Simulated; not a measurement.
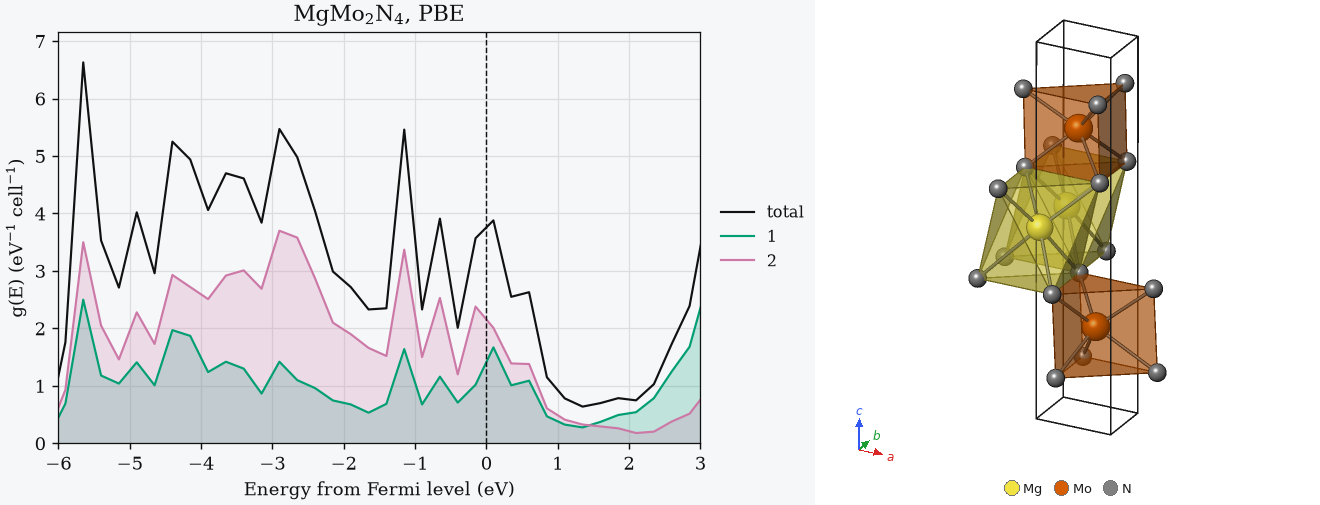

Density of states, beside the structure. Energies are counted from the Fermi level. The partial curves are projected on Löwdin-orthogonalised atomic shells.

System: MgMo₂N₄ (defect cell), 7 atoms in the cell, cell charge +1 e.

Computed with an electronic-structure code: DFT with PBE, PAW plane waves, no spin polarisation, 7×7×2 k mesh, 420 eV cutoff.

Q: Assign each number in the legend. The candidates: Mo 4d, N 2p.

A: 1 is Mo 4d; 2 is N 2p.

Q: Metal or insulator, and how many states lie at the Fermi level?

A: It is a metal. The density of states at the Fermi level is about 3.7 per eV and cell (mean within 0.25 eV), or 0.53 per atom.

The electron count is odd and the run has no spin polarisation, so a magnetic state may lie lower. The atoms aren't at rest in this cell (largest force 5.3 eV/Å), so the relaxed material can differ. The cell carries a charge of +1 e on a uniform background.

The run behind this (7 atoms in its input) took 72 s of wall time on 2 threads (processor not recorded). The program was a development build.
